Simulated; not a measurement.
The neptunium ion Np⁷⁸⁺ in the configuration [Ne] 3s2 3p3 (3p1/2: 2, 3p3/2: 1). Level of theory: Dirac Kohn-Sham, PBEsol, spin-unpolarised, spherical densities, point nucleus. Computed with the in-house radial solver.

Wanted: the large and small radial components of the 2p3/2 spinor.

The spinor has κ = −2: the large component has l = 1 and 0 radial nodes, the small one has l = 2. The small component carries 2.7 % of the norm; ⟨r⟩ = 0.0545 bohr and the eigenvalue is −24.53 keV.

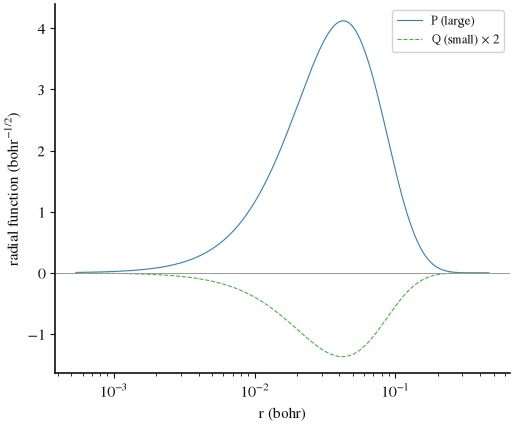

The run behind this took 0.08 s of wall time on one thread (processor not recorded).
